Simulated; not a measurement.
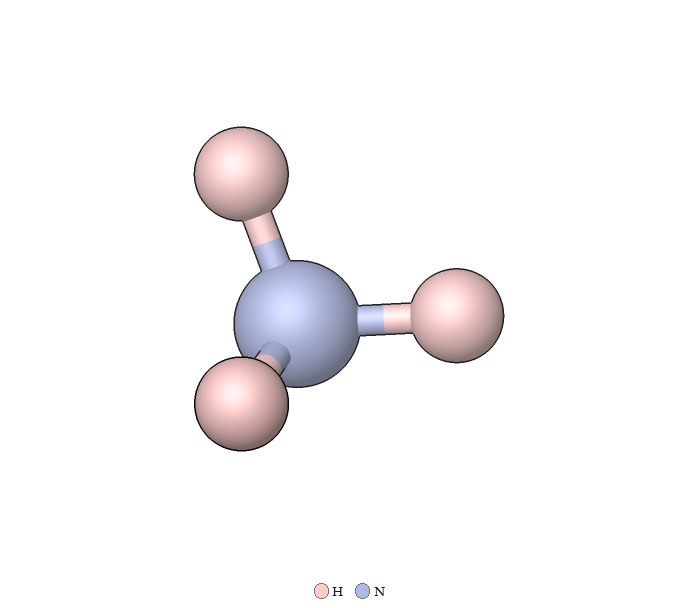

Every bond is drawn as one stick, whatever its order.

The geometry was computed by an optimisation with PBE0-D4/def2-TZVP.

Description:

The molecule is NH3. The point group is C3v. Coordination: 1 N trigonal pyramidal.

Run time: the PBE0-D4/def2-TZVP relaxation behind this (4 atoms in its input) needed 0.5 s on 8 threads of Arm Neoverse V2. The host was shared, and the program was a development build.
